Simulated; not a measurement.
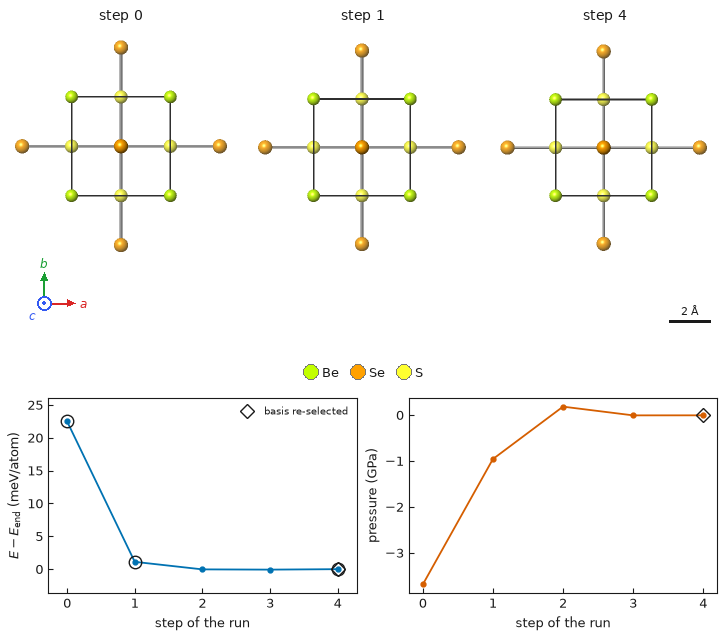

Frames of a relaxation of crystalline BeSeS3 (a generated structure, set up in Pm-3m), marked on the history of the run. The picture is a ball-and-stick view of the cell of the calculation, seen along the c axis.

Computed with an electronic-structure code, DFT PBE, scalar-relativistic, plane waves, PAW.

Input file:
```yaml
crystal:
  lattice:
    - [4.87013603, 0.0, 0.0]
    - [0.0, 4.87013603, 0.0]
    - [0.0, 0.0, 4.87013603]
  atoms:
    - { symbol: Be, position: [0.0, 0.0, 0.0] }
    - { symbol: Se, position: [0.5, 0.5, 0.5] }
    - { symbol: S, position: [0.0, 0.5, 0.5] }
    - { symbol: S, position: [0.5, 0.0, 0.5] }
    - { symbol: S, position: [0.5, 0.5, 0.0] }
basis:
  ecutwfc: 420
kpoints:
  mp_grid: { grid: [8, 8, 8] }
hamiltonian:
  xc: pbe
scf:
  occupations: { method: gaussian, width: 0.1 }
output:
  forces: true
  stress: true
  eigenvalues: true
relax:
  adjacent_minimum: "off"
  f_tol: 0.01
  max_steps: 80
  cell: { stress_tol: 0.05 }
```

Launched with:
```bash
dft run input.yaml --threads 1 --pin off --max-ram 2560MiB --backend cpu --events-out ev --progress --plain --runs-dir out
```

What happens along the run?

After 3 accepted moves (4 points after the start) the energy has fallen by 22.5 meV per atom. All forces vanish by symmetry, so only the cell relaxes. Pressure: −3.69 GPa at the start and −0.01 GPa at the end. The SCF was repeated once at an unchanged geometry on a basis and grid sized afresh for the cell, which shifted the energy by 0.1 meV per atom at most. The atoms keep their places relative to the cell (all moves are under 0.005 Å). The drawn cell changes as follows: a = b = c 4.870 → 4.740 Å (−2.7 %); the volume changes by −7.8 %. Among the contacts that change: Se2–S3 2.435 → 2.370 Å. The space group stays Pm-3m (No. 221). From step 0 to 1: volume −6.1 %, energy −21.4 meV per atom. From step 1 to 4: volume −1.8 %, energy −1.1 meV per atom.

| step | E − E(0), meV/atom | pressure, GPa | volume, Å³/atom | note |
| --- | --- | --- | --- | --- |
| 0 | 0.00 | -3.69 | 23.102 |  |
| 1 | -21.37 | -0.96 | 21.688 |  |
| 2 | -22.52 | 0.18 | 21.233 |  |
| 3 | -22.56 | -0.01 | 21.305 |  |
| 4 | -22.49 | -0.01 | 21.305 | same geometry, new basis |

Timing: the PBE cell relaxation behind this (5 atoms in its input) took 17 s of wall time on one thread of Intel Xeon 6975P-C (Granite Rapids), with a peak memory of 0.44 GiB. The host was shared, and the program was a development build.
